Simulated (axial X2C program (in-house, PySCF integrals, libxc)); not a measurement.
## Relativistic diatomic calculation, with input and output: PSi

- system: PSi, single determinant with Ω = 1/2 (not the lowest found). The distance is the PBE0 minimum at charge 0.
- method: expectation values, HF and Kohn-Sham, two-component X2C with atomic mean-field Coulomb and Gaunt terms, P dyall-v3z, Si dyall-v3z (cores contracted) (axial X2C program (in-house, PySCF integrals, libxc))

Summary:

| quantity | value |
| --- | --- |
| outcome | converged |
| hardware | 1 thread of Arm Neoverse V1, 24 GiB of memory available, shared host |
| wall time | 1 s |
| peak memory | 0.23 GiB |

Input file:
```
{"zs": [15, 14], "q": 0, "bas": ["dyall-v3z", "dyall-v3z"], "r0": 2.09, "levels": ["PBE0", "HF", "LDA", "B3LYP", "BHandHLYP"], "nst": 3}
```

The line is the task of a batch: nuclear charges, charge, bases, the levels to run, a first guess of the distance and further settings. This report covers the levels named above. The log is that of the reference distance.

Launched within a batch (the task file carries these settings):
```bash
python <driver script> task.json out
```

Output:
```
two-component X2C + atomic mean field  PBE0
basis functions 92  fitting functions 591  grid points 4357
iter        total energy     max residual
   1       -631.755893283     4.41e-01
   2       -631.805157526     3.93e-03
   3       -631.805192530     4.85e-04
   4       -631.805194950     1.56e-04
   5       -631.805195311     3.66e-05
   6       -631.805195333     1.28e-05
   7       -631.805195339     7.76e-06
   8       -631.805195342     5.28e-06
   9       -631.805195344     2.40e-06
  10       -631.805195345     2.94e-07
converged
one-electron -980.83922848  Coulomb 339.73330717  exact exchange -10.77862813  xc functional -33.23693206  nuclear repulsion 53.40087184  atomic mean-field constant -0.08458568
```

Expectation values by level of theory:

| quantity | PBE0 | HF | LDA | B3LYP | BHandHLYP |
| --- | --- | --- | --- | --- | --- |
| effective field for an electron dipole moment (GV/cm) | 0.00463 | 0.0151 | −0.000828 | 0.00273 | 0.00523 |
| field gradient at the first nucleus (a.u.) | −2.03 | −1.95 | −2.10 | −2.07 | −2.02 |
| field gradient at the second nucleus (a.u.) | −1.29 | −1.43 | −1.26 | −1.30 | −1.34 |
| A∥/gI, first nucleus (MHz) | −503 | −366 | −510 | −462 | −423 |
| A∥/gI, second nucleus (MHz) | −522 | −485 | −512 | −499 | −497 |

Each column comes from one determinant with 3 or more unpaired spinors, which can mix states, in a basis with contracted cores. The spread over the levels shows only part of the uncertainty.

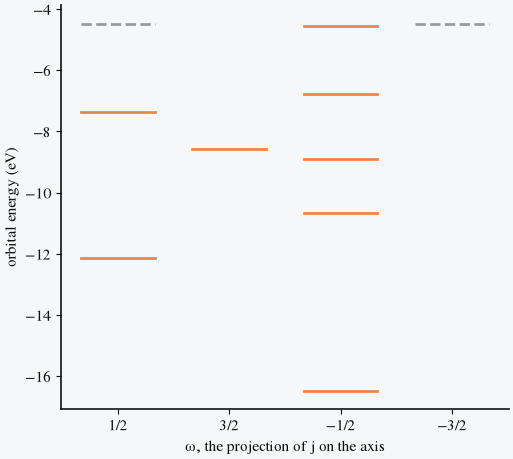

*Orbital energies (PBE0) near the frontier at 2.08 Å, filled (solid) and empty (dashed).*

The highest filled spinor (−1/2; 68 % Si p, 21 % P p) lies at −4.55 eV, the lowest empty one (1/2; 62 % P p, 32 % Si p) at −4.50 eV.
